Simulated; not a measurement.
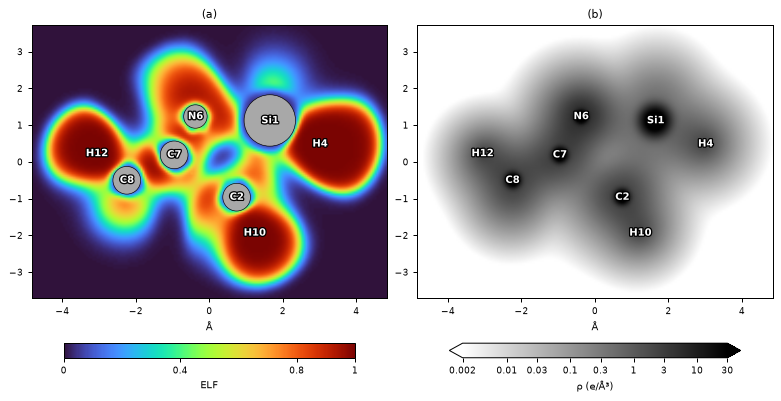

C2H6NSi···CH3. (a) electron localisation function; (b) electron density on the plane of atoms C7, C8 and H12. Grey discs cover the atomic cores in the ELF map.

A transition-state structure; geometry: PBE0-D4/def2-TZVP.

These are results of an electronic-structure code, RKS PBE0-D4/def2-TZVPP, not measurements.

Input file:

```
crystal:
  periodic: [false, false, false]
  atoms:
    - {symbol: Si, position_ang: [-1.477622, -0.229648, 1.296913]}
    - {symbol: C, position_ang: [0.541259, -0.962121, 0.547108]}
    - {symbol: H, position_ang: [-2.708475, -0.580335, 0.541195]}
    - {symbol: H, position_ang: [-1.432967, -1.316755, 2.338252]}
    - {symbol: H, position_ang: [-1.557159, 0.993149, 2.138053]}
    - {symbol: N, position_ang: [-0.852319, 0.902964, -0.264011]}
    - {symbol: C, position_ang: [0.202376, 0.604713, -0.735950]}
    - {symbol: C, position_ang: [1.220052, 0.885855, -1.749348]}
    - {symbol: H, position_ang: [-0.232020, -1.293803, -0.129383]}
    - {symbol: H, position_ang: [1.162123, -1.788091, 0.900340]}
    - {symbol: H, position_ang: [0.684723, -0.065506, 1.130089]}
    - {symbol: H, position_ang: [0.922924, 1.749642, -2.347941]}
    - {symbol: H, position_ang: [2.179219, 1.083095, -1.268533]}
    - {symbol: H, position_ang: [1.347886, 0.016941, -2.396886]}
basis:
  gaussian: {orbitals: def2-TZVPP}
hamiltonian: {xc: pbe0, dispersion: d4}
output: {orbitals: {seedname: orbitals}}
```

Command:

```sh
dft run in.yaml --threads 8 --pin off --events-out ev --progress --plain --max-ram 19148MiB
```

Question: What does the map show?

Answer: Atoms in the plane: Si, C, H and N.
C2···Si1 (2.27 Å): the density falls to about 0.39 e/Å³ on the way; the ELF peaks at about 0.75 between the atoms.
C–N (1.19 Å): the density is about 3.4 e/Å³ at the midpoint; the ELF peaks at about 0.90 between the atoms; a multiple bond.
C–C (1.46 Å): ρ is about 1.8 e/Å³ halfway; the ELF peaks at about 0.95 between the atoms: a covalent bond.
Si–N (2.03 Å): ρ is about 0.6 e/Å³ halfway, with its minimum of 0.49 e/Å³ about 0.8 Å from Si; the ELF peaks at about 0.90 between the atoms, as expected for a polar covalent bond.
C–H (1.09 Å): ρ is about 2 e/Å³ halfway; the ELF climbs to about 1 towards the hydrogen, as it does in any bond to H; an ordinary covalent bond to hydrogen.
The ELF also peaks beside N6, away from the bonds: lone-pair regions.

Cost: the PBE0-D4/def2-TZVPP run behind this (14 atoms in its input) took 2.2 s of wall time on 8 threads of Intel Xeon Platinum 8488C. The host was shared with other jobs. The program was a development build.
